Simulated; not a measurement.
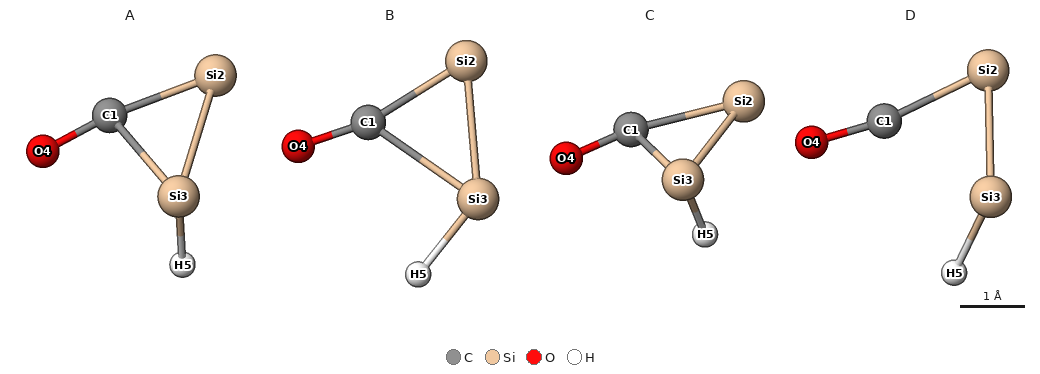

4 geometries from one relaxation of CHOSi$_{2}$ (multiplicity 2), in shuffled order. A ball-and-stick model, seen at a tilt.

It is one of the separated reactants of a reaction.

Computed with UKS PBE-D4/def2-SVP. Settings: force threshold 0.03 eV/Å; at most 250 steps.

> Put them in the order of the run, from the start to the converged end.

C, A, D, B. They are steps 0, 13, 17, 24, at +66.6 kcal/mol, +11.7 kcal/mol, +7.09 kcal/mol relative to the last. Si3 moves most after the best rigid fit: 1.09 Å. Largest moves by element: Si 1.09 Å, H 1.02 Å, O 0.45 Å, C 0.15 Å. Among the contacts that change: Si3–O4 2.159 → 3.088 Å, C1–Si3 1.777 → 2.221 Å, Si2–Si3 2.027 → 2.241 Å, Si3–H5 1.561 → 1.522 Å. Bond angles that change, for instance: Si2–Si3–H5 74.0° → 135.3°, Si3–C1–O4 92.3° → 127.3°, C1–Si3–H5 74.6° → 86.7°. Over 23 accepted moves (24 points after the start) the energy falls by 66.6 kcal/mol. The largest force component goes from 8.4 to 0.015 eV/Å. The line search rejected the trial step at point 11 of the run. Cost: 20 s on 2 threads of Intel Xeon 6975P-C, with other jobs on the host.
